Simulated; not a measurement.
## Single-point calculation of CH3ClFSc

The run: single-point calculation of CH3ClFSc. Method and program: MP2/cc-pVDZ, RHF.

The geometry comes from this level: PBE0-D4/def2-TZVP.

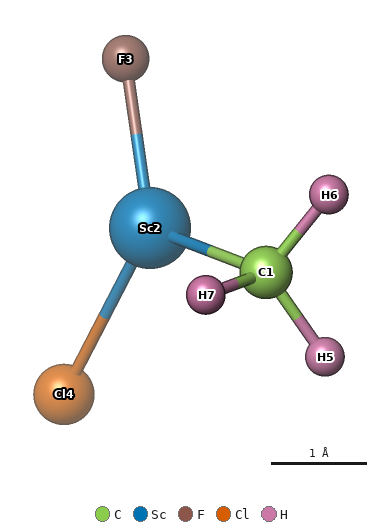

**Figure 1.** The structure as given in the input (ball-and-stick view, seen at a tilt; atoms are numbered from 1 in the order of the input). Sticks mark near contacts. Bond lengths as drawn: Cl–Sc 2.31 Å, C–H 1.10 Å, C–Sc 2.16 Å and F–Sc 1.83 Å.

Input file
```yaml
crystal:
  periodic: [false, false, false]
  atoms:
    - {symbol: C, position_ang: [-0.206500, 1.000200, 0.007200]}
    - {symbol: Sc, position_ang: [0.315100, -1.090300, 0.091600]}
    - {symbol: F, position_ang: [1.825500, -1.496300, 1.043000]}
    - {symbol: Cl, position_ang: [-1.014200, -2.587900, -1.054900]}
    - {symbol: H, position_ang: [-1.294500, 1.140800, 0.028700]}
    - {symbol: H, position_ang: [0.229300, 1.591600, 0.820000]}
    - {symbol: H, position_ang: [0.145300, 1.441900, -0.935700]}
basis:
  gaussian:
    orbitals: cc-pVDZ
total_charge: 0
correlation:
  method: mp2
  frozen_orbitals: {C: 1, Cl: 5, F: 1, H: 0, Sc: 5}
accuracy: high
```

Run as:
```bash
dft run molecule.yaml --threads 1 --pin off --max-ram 2610MiB --events-out events.jsonl --progress --plain --runs-dir runs
```

The program's output
```
Functional definition: HF
  name "HF"
  exchange = exact_x
  correlation = 0
2390 factors; integrals over basis functions are off by at most 3.6e-9 eV
mean field evaluation 1: about -36962.9903 eV, gradient 4.2e1 eV
mean field evaluation 2: about -36963.0369 eV, gradient 4.2e1 eV
mean field evaluation 4: about -36967.1883 eV, gradient 3.3e0 eV
mean field evaluation 8: about -36967.2605 eV, gradient 1.7e-1 eV
mean field evaluation 16: about -36967.2610 eV, gradient 3.2e-8 eV
mean field -36967.26100094 eV, -1358.5217844752 hartree, gradient 3.2e-8 eV, S^2 0.000000; 0 other end points of the search recorded, 0 dependent functions left out
12 core orbitals not correlated: weight in the atoms' cores, before any rotation towards them, 1.000 or more for the frozen orbitals, at most 0.000 for the correlated occupied ones
reference -36967.26100094 eV, -1358.5217844752 hartree; 16, 16 occupied and 76, 76 virtual orbitals, 2390 factors
second order -19.33838349 eV of doubles, -0.00000000 eV of singles
Total energy: -36986.59938444 eV, -1359.2324569606 hartree
```

Summary

```csv
quantity,value
outcome,converged
total energy,−1359.232457 hartree
SCF energy,−1358.521784 hartree
MP2 energy,−1359.232457 hartree
correlation energy,−0.710672 hartree
basis functions,104
SCF solution under orbital rotations,stable
hardware,"1 thread of Arm Neoverse V2, 24 GiB of memory available, shared host"
wall time,8.1 s
peak memory,0.36 GiB
```
